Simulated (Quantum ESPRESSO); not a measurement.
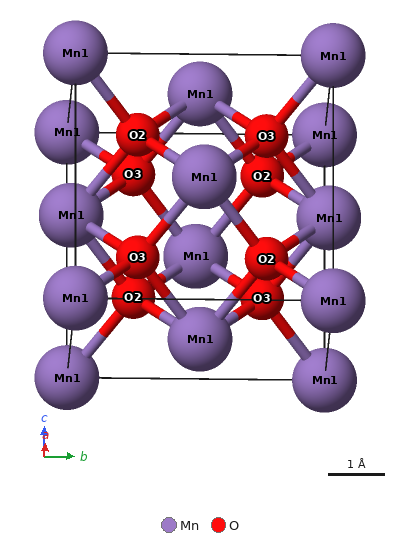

**Figure 1.** The structure as given in the input (ball-and-stick view of the cell 4 times as large as that of the calculation, set on its symmetry axes, seen at an oblique angle; atoms are numbered from 1 in the order of the input).

# Projected density-of-states run of MnO2 (part 1 of 3)

The run: projected density-of-states run of MnO2 (Fm-3m, 3 atoms in the cell). Method and program: Kohn-Sham DFT of a periodic cell, PBEsol, DFT+U, PseudoDojo 0.4.1 SR PBEsol standard, no spin polarisation (Quantum ESPRESSO 7.5).

The structure was built on a prototype by a generator; it need not be a known phase.

### The input
```
&CONTROL
  calculation = 'scf'
  prefix = 'pwscf'
  outdir = './tmp'
  pseudo_dir = './pseudo'
  tprnfor = .true.
  disk_io = 'low'
/
&SYSTEM
  ibrav = 0
  nat = 3
  ntyp = 2
  ecutwfc = 96
  nbnd = 24
  occupations = 'smearing'
  smearing = 'gaussian'
  degauss = 0.00367493
  nosym = .true.
/
&ELECTRONS
  conv_thr = 1.2d-07
  electron_maxstep = 120
  mixing_beta = 0.3
  mixing_ndim = 12
  startingpot = 'file'
  mixing_fixed_ns = 5
/
ATOMIC_SPECIES
Mn    54.9380 Mn.upf
O     15.9990 O.upf
CELL_PARAMETERS angstrom
   0.0000000000    2.3128744900    2.3128744900
   2.3128744900    0.0000000000    2.3128744900
   2.3128744900    2.3128744900    0.0000000000
ATOMIC_POSITIONS crystal
Mn     0.0000000000    0.0000000000    0.0000000000
O      0.2500000000    0.2500000000    0.2500000000
O      0.7500000000    0.7500000000    0.7500000000
K_POINTS automatic
5 5 5 0 0 0
HUBBARD {ortho-atomic}
U Mn-3d 7.0
```

### File nscf.in
```
&CONTROL
  calculation = 'nscf'
  prefix = 'pwscf'
  outdir = './tmp'
  pseudo_dir = './pseudo'
  disk_io = 'low'
/
&SYSTEM
  ibrav = 0
  nat = 3
  ntyp = 2
  ecutwfc = 96
  nbnd = 24
  occupations = 'tetrahedra_opt'
  nosym = .true.
/
&ELECTRONS
  conv_thr = 1d-08
  electron_maxstep = 120
  mixing_beta = 0.3
  mixing_ndim = 12
  startingpot = 'file'
  mixing_fixed_ns = 5
/
ATOMIC_SPECIES
Mn    54.9380 Mn.upf
O     15.9990 O.upf
CELL_PARAMETERS angstrom
   0.0000000000    2.3128744900    2.3128744900
   2.3128744900    0.0000000000    2.3128744900
   2.3128744900    2.3128744900    0.0000000000
ATOMIC_POSITIONS crystal
Mn     0.0000000000    0.0000000000    0.0000000000
O      0.2500000000    0.2500000000    0.2500000000
O      0.7500000000    0.7500000000    0.7500000000
K_POINTS automatic
8 8 8 0 0 0
HUBBARD {ortho-atomic}
U Mn-3d 7.0
```

### File projwfc.in
```
&PROJWFC
  prefix = 'pwscf'
  outdir = './tmp'
  filpdos = 'p'
  Emin = -3
  Emax = 22
  DeltaE = 0.05
/
```

### File start.in
```
&CONTROL
  calculation = 'scf'
  prefix = 'pwscf'
  outdir = './tmp'
  pseudo_dir = './pseudo'
  disk_io = 'nowf'
/
&SYSTEM
  ibrav = 0
  nat = 3
  ntyp = 2
  ecutwfc = 96
  nbnd = 24
  occupations = 'smearing'
  smearing = 'gaussian'
  degauss = 0.00367493
  nosym = .true.
/
&ELECTRONS
  conv_thr = 1.2d-07
  electron_maxstep = 1
  mixing_beta = 0.3
  mixing_ndim = 12
  scf_must_converge = .false.
/
ATOMIC_SPECIES
Mn    54.9380 Mn.upf
O     15.9990 O.upf
CELL_PARAMETERS angstrom
   0.0000000000    2.3128744900    2.3128744900
   2.3128744900    0.0000000000    2.3128744900
   2.3128744900    2.3128744900    0.0000000000
ATOMIC_POSITIONS crystal
Mn     0.0000000000    0.0000000000    0.0000000000
O      0.2500000000    0.2500000000    0.2500000000
O      0.7500000000    0.7500000000    0.7500000000
K_POINTS automatic
5 5 5 0 0 0
HUBBARD {ortho-atomic}
U Mn-3d 7.0
```

Run on 1 thread of Intel Xeon (Emerald Rapids), 16 GiB of memory available, shared host.

Run as:
```bash
OMP_NUM_THREADS=1 pw.x -in start.in > start.out
cp occup.txt tmp/pwscf.save/occup.txt
OMP_NUM_THREADS=1 pw.x -in pw.in > pw.out
OMP_NUM_THREADS=1 pw.x -in nscf.in > nscf.out
OMP_NUM_THREADS=1 projwfc.x -in projwfc.in > projwfc.out
```

### Log
```
This program is part of the open-source Quantum ESPRESSO suite
     for quantum simulation of materials; please cite
         "P. Giannozzi et al., J. Phys.:Condens. Matter 21 395502 (2009);
         "P. Giannozzi et al., J. Phys.:Condens. Matter 29 465901 (2017);
         "P. Giannozzi et al., J. Chem. Phys. 152 154105 (2020);
          URL
     in publications or presentations arising from this work. More details at

     G-vector sticks info
     --------------------
     sticks:   dense  smooth     PW     G-vecs:    dense   smooth      PW
     Sum        1015    1015    301                21187    21187    3479

     Using Slab Decomposition

     bravais-lattice index     =            0
     lattice parameter (alat)  =       6.1811  a.u.
     unit-cell volume          =     166.9871 (a.u.)^3
     number of atoms/cell      =            3
     number of atomic types    =            2
     number of electrons       =        27.00
     number of Kohn-Sham states=           24
     kinetic-energy cutoff     =      96.0000  Ry
     charge density cutoff     =     384.0000  Ry
     scf convergence threshold =      1.2E-07
     mixing beta               =       0.3000
     number of iterations used =           12  plain     mixing
     Exchange-correlation= PBESOL
                           (   1   4  10   8   0   0   0)
     Hubbard projectors: ortho-atomic
     Hubbard parameters of DFT+U (Dudarev formulation) in eV:
     U(Mn-3d) =  7.0000

     Internal variables: lda_plus_u =T, lda_plus_u_kind = 0

     Internal variables: orbital_resolved =F, hub_pot_fix =F, apply_U = F

     celldm(1)=   6.181102  celldm(2)=   0.000000  celldm(3)=   0.000000
     celldm(4)=   0.000000  celldm(5)=   0.000000  celldm(6)=   0.000000

     crystal axes: (cart. coord. in units of alat)
               a(1) = (   0.000000   0.707107   0.707107 )
               a(2) = (   0.707107   0.000000   0.707107 )
               a(3) = (   0.707107   0.707107   0.000000 )

     reciprocal axes: (cart. coord. in units 2 pi/alat)
               b(1) = ( -0.707107  0.707107  0.707107 )
               b(2) = (  0.707107 -0.707107  0.707107 )
               b(3) = (  0.707107  0.707107 -0.707107 )

     PseudoPot. # 1 for Mn read from file:
     Mn.upf
     Pseudo is Norm-conserving + core correction, Zval = 15.0
     Generated using ONCVPSP code by D. R. Hamann
     Using radial grid of 1448 points,  6 beta functions with:
                l(1) =   0
                l(2) =   0
                l(3) =   1
                l(4) =   1
                l(5) =   2
                l(6) =   2

     PseudoPot. # 2 for O  read from file:
     O.upf
     Pseudo is Norm-conserving + core correction, Zval =  6.0
     Generated using ONCVPSP code by D. R. Hamann
     Using radial grid of  936 points,  5 beta functions with:
                l(1) =   0
                l(2) =   0
                l(3) =   1
                l(4) =   1
                l(5) =   2

     atomic species   valence    mass     pseudopotential
     Mn               15.00    54.93800     Mn( 1.00)
     O                 6.00    15.99900     O ( 1.00)

     No symmetry found

   Cartesian axes

     site n.     atom                  positions (alat units)
         1        Mn     tau(   1) = (   0.0000000   0.0000000   0.0000000  )
         2        O      tau(   2) = (   0.3535534   0.3535534   0.3535534  )
         3        O      tau(   3) = (   1.0606602   1.0606602   1.0606602  )

     number of k points=    63  Gaussian smearing, width (Ry)=  0.0037
                       cart. coord. in units 2pi/alat
        k(    1) = (   0.0000000   0.0000000   0.0000000), wk =   0.0160000
        k(    2) = (   0.1414214   0.1414214  -0.1414214), wk =   0.0320000
        k(    3) = (   0.2828427   0.2828427  -0.2828427), wk =   0.0320000
        k(    4) = (   0.1414214  -0.1414214   0.1414214), wk =   0.0320000
        k(    5) = (   0.2828427  -0.0000000   0.0000000), wk =   0.0320000
        k(    6) = (   0.4242641   0.1414214  -0.1414214), wk =   0.0320000
        k(    7) = (  -0.1414214  -0.4242641   0.4242641), wk =   0.0320000
        k(    8) = (   0.0000000  -0.2828427   0.2828427), wk =   0.0320000
        k(    9) = (   0.2828427  -0.2828427   0.2828427), wk =   0.0320000
        k(   10) = (   0.4242641  -0.1414214   0.1414214), wk =   0.0320000
        k(   11) = (   0.5656854  -0.0000000   0.0000000), wk =   0.0320000
        k(   12) = (   0.0000000  -0.5656854   0.5656854), wk =   0.0320000
        k(   13) = (   0.1414214  -0.4242641   0.4242641), wk =   0.0320000
        k(   14) = (  -0.1414214   0.1414214   0.1414214), wk =   0.0320000
        k(   15) = (  -0.0000000   0.2828427   0.0000000), wk =   0.0320000
        k(   16) = (   0.1414214   0.4242641  -0.1414214), wk =   0.0320000
        k(   17) = (  -0.4242641  -0.1414214   0.4242641), wk =   0.0320000
        k(   18) = (  -0.2828427   0.0000000   0.2828427), wk =   0.0320000
        k(   19) = (  -0.0000000  -0.0000000   0.2828427), wk =   0.0320000
        k(   20) = (   0.1414214   0.1414214   0.1414214), wk =   0.0320000
        k(   21) = (   0.2828427   0.2828427   0.0000000), wk =   0.0320000
        k(   22) = (  -0.2828427  -0.2828427   0.5656854), wk =   0.0320000
        k(   23) = (  -0.1414214  -0.1414214   0.4242641), wk =   0.0320000
        k(   24) = (   0.1414214  -0.1414214   0.4242641), wk =   0.0320000
        k(   25) = (   0.2828427  -0.0000000   0.2828427), wk =   0.0320000
        k(   26) = (   0.4242641   0.1414214   0.1414214), wk =   0.0320000
        k(   27) = (  -0.1414214  -0.4242641   0.7071068), wk =   0.0320000
        k(   28) = (   0.0000000  -0.2828427   0.5656854), wk =   0.0320000
        k(   29) = (  -0.4242641   0.4242641  -0.1414214), wk =   0.0320000
        k(   30) = (  -0.2828427   0.5656854  -0.2828427), wk =   0.0320000
        k(   31) = (  -0.1414214   0.7071068  -0.4242641), wk =   0.0320000
        k(   32) = (  -0.7071068   0.1414214   0.1414214), wk =   0.0320000
        k(   33) = (  -0.5656854   0.2828427  -0.0000000), wk =   0.0320000
        k(   34) = (  -0.2828427   0.2828427   0.0000000), wk =   0.0320000
        k(   35) = (  -0.1414214   0.4242641  -0.1414214), wk =   0.0320000
        k(   36) = (   0.0000000   0.5656854  -0.2828427), wk =   0.0320000
        k(   37) = (  -0.5656854  -0.0000000   0.2828427), wk =   0.0320000
        k(   38) = (  -0.4242641   0.1414214   0.1414214), wk =   0.0320000
        k(   39) = (  -0.2828427   0.2828427   0.2828427), wk =   0.0320000
        k(   40) = (  -0.1414214   0.4242641   0.1414214), wk =   0.0320000
        k(   41) = (  -0.0000000   0.5656854   0.0000000), wk =   0.0320000
        k(   42) = (  -0.5656854   0.0000000   0.5656854), wk =   0.0320000
        k(   43) = (  -0.4242641   0.1414214   0.4242641), wk =   0.0320000
        k(   44) = (  -0.1414214   0.1414214   0.4242641), wk =   0.0320000
        k(   45) = (  -0.0000000   0.2828427   0.2828427), wk =   0.0320000
        k(   46) = (   0.1414214   0.4242641   0.1414214), wk =   0.0320000
        k(   47) = (  -0.4242641  -0.1414214   0.7071068), wk =   0.0320000
        k(   48) = (  -0.2828427   0.0000000   0.5656854), wk =   0.0320000
        k(   49) = (  -0.0000000  -0.0000000   0.5656854), wk =   0.0320000
        k(   50) = (   0.1414214   0.1414214   0.4242641), wk =   0.0320000
        k(   51) = (   0.2828427   0.2828427   0.2828427), wk =   0.0320000
        k(   52) = (  -0.2828427  -0.2828427   0.8485281), wk =   0.0320000
        k(   53) = (  -0.1414214  -0.1414214   0.7071068), wk =   0.0320000
        k(   54) = (  -0.5656854   0.5656854  -0.0000000), wk =   0.0320000
        k(   55) = (  -0.4242641   0.7071068  -0.1414214), wk =   0.0320000
        k(   56) = (  -0.2828427   0.8485281  -0.2828427), wk =   0.0320000
        k(   57) = (  -0.8485281   0.2828427   0.2828427), wk =   0.0320000
        k(   58) = (  -0.7071068   0.4242641   0.1414214), wk =   0.0320000
        k(   59) = (  -0.4242641   0.4242641   0.1414214), wk =   0.0320000
        k(   60) = (  -0.2828427   0.5656854   0.0000000), wk =   0.0320000
        k(   61) = (  -0.1414214   0.7071068  -0.1414214), wk =   0.0320000
        k(   62) = (  -0.7071068   0.1414214   0.4242641), wk =   0.0320000
        k(   63) = (  -0.5656854   0.2828427   0.2828427), wk =   0.0320000

     Dense  grid:    21187 G-vectors     FFT dimensions: (  40,  40,  40)

     The initial density is read from file :
     ./tmp/pwscf.save/charge-density

     Number of Hubbard iterations with fixed ns =  5

     STARTING HUBBARD OCCUPATIONS:

     =================== HUBBARD OCCUPATIONS ===================
     ------------------------ ATOM    1 ------------------------
     Tr[ns(  1)] =   3.00000
     eigenvalues:
      -0.000  0.000  0.000  0.500  1.000
     eigenvectors (columns):
      -0.660  0.198  0.420  0.246 -0.537
       0.087  0.140  0.822 -0.326  0.437
       0.380  0.610  0.063  0.682  0.120
       0.308 -0.728  0.359  0.473 -0.150
      -0.563 -0.198 -0.125  0.379  0.696
     occupation matrix ns (before diag.):
       0.319 -0.275  0.019  0.139 -0.327
      -0.275  0.244 -0.059 -0.143  0.242
       0.019 -0.059  0.247  0.143  0.213
       0.139 -0.143  0.143  0.135 -0.015
      -0.327  0.242  0.213 -0.015  0.556

     Number of occupied Hubbard levels =    3.0000

     Atomic wfc used for Hubbard projectors are orthogonalized

     Starting wfcs are   18 randomized atomic wfcs +    6 random wfcs

     Self-consistent Calculation

     iteration #  1     ecut=    96.00 Ry     beta= 0.30
     Davidson diagonalization with overlap
     c_bands:  1 eigenvalues not converged
     c_bands:  1 eigenvalues not converged
     c_bands:  1 eigenvalues not converged
     c_bands:  1 eigenvalues not converged
     c_bands:  1 eigenvalues not converged
     c_bands:  1 eigenvalues not converged
     c_bands:  1 eigenvalues not converged
     c_bands:  1 eigenvalues not converged
     c_bands:  1 eigenvalues not converged
     ethr =  1.00E-05,  avg # of iterations = 13.0

     =================== HUBBARD OCCUPATIONS ===================
     ------------------------ ATOM    1 ------------------------
     Tr[ns(  1)] =   9.67990
     eigenvalues:
       0.956  0.962  0.968  0.974  0.980
     eigenvectors (columns):
       0.004  0.283 -0.519  0.175 -0.787
       0.644  0.680 -0.111  0.036  0.329
       0.581 -0.606 -0.438 -0.322  0.002
       0.001  0.242  0.304 -0.869 -0.306
      -0.497  0.177 -0.659 -0.330  0.423
     occupation matrix ns (before diag.):
       0.975 -0.004  0.001  0.001 -0.005
      -0.004  0.961 -0.002 -0.002  0.005
       0.001 -0.002  0.962  0.003  0.005
       0.001 -0.002  0.003  0.974  0.000
      -0.005  0.005  0.005  0.000  0.968

     Number of occupied Hubbard levels =    9.6799

     RESET ns to initial values (iter <= mixing_fixed_ns)

     total energy              =    -273.16854378 Ry
     estimated scf accuracy    <      29.62981553 Ry

     iteration #  2     ecut=    96.00 Ry     beta= 0.30
     Davidson diagonalization with overlap
     ethr =  1.00E-02,  avg # of iterations =  2.0

     RESET ns to initial values (iter <= mixing_fixed_ns)

     total energy              =    -282.28728679 Ry
     estimated scf accuracy    <      11.17196451 Ry

     iteration #  3     ecut=    96.00 Ry     beta= 0.30
     Davidson diagonalization with overlap
     ethr =  1.00E-02,  avg # of iterations =  2.0

     RESET ns to initial values (iter <= mixing_fixed_ns)

     total energy              =    -282.82525849 Ry
     estimated scf accuracy    <       2.02910885 Ry

     iteration #  4     ecut=    96.00 Ry     beta= 0.30
     Davidson diagonalization with overlap
     ethr =  7.52E-03,  avg # of iterations =  1.0

     RESET ns to initial values (iter <= mixing_fixed_ns)

     total energy              =    -282.65814837 Ry
     estimated scf accuracy    <       1.08607133 Ry

     iteration #  5     ecut=    96.00 Ry     beta= 0.30
     Davidson diagonalization with overlap
     ethr =  4.02E-03,  avg # of iterations =  1.0

     RESET ns to initial values (iter <= mixing_fixed_ns)

     total energy              =    -282.58038337 Ry
     estimated scf accuracy    <       0.33772376 Ry

     iteration #  6     ecut=    96.00 Ry     beta= 0.30
     Davidson diagonalization with overlap
     ethr =  1.25E-03,  avg # of iterations =  1.0

     total energy              =    -282.63776925 Ry
     estimated scf accuracy    <       0.20299854 Ry

     iteration #  7     ecut=    96.00 Ry     beta= 0.30
     Davidson diagonalization with overlap
     ethr =  7.52E-04,  avg # of iterations =  1.0

     total energy              =    -282.64392640 Ry
     estimated scf accuracy    <       0.20220738 Ry

     iteration #  8     ecut=    96.00 Ry     beta= 0.30
     Davidson diagonalization with overlap
     ethr =  7.49E-04,  avg # of iterations =  1.0

     total energy              =    -282.66385564 Ry
     estimated scf accuracy    <       0.16695498 Ry

     iteration #  9     ecut=    96.00 Ry     beta= 0.30
     Davidson diagonalization with overlap
     ethr =  6.18E-04,  avg # of iterations =  1.0

     total energy              =    -282.66608733 Ry
     estimated scf accuracy    <       0.20703514 Ry

     iteration # 10     ecut=    96.00 Ry     beta= 0.30
     Davidson diagonalization with overlap
     ethr =  6.18E-04,  avg # of iterations =  1.0

     total energy              =    -282.67181653 Ry
     estimated scf accuracy    <       0.20332800 Ry

[... 80 further cycles ...]
     iteration # 91     ecut=    96.00 Ry     beta= 0.30
     Davidson diagonalization with overlap
     ethr =  3.67E-06,  avg # of iterations =  1.0

     total energy              =    -282.97608412 Ry
     estimated scf accuracy    <       0.00219114 Ry

     iteration # 92     ecut=    96.00 Ry     beta= 0.30
     Davidson diagonalization with overlap
     ethr =  3.67E-06,  avg # of iterations =  2.0

     total energy              =    -282.98265048 Ry
     estimated scf accuracy    <       0.00223379 Ry
```

The Quantum ESPRESSO run behind this (3 atoms in its input) needed 7.9 min on one thread of Intel Xeon Platinum 8559C (Emerald Rapids). The machine was shared with other jobs.
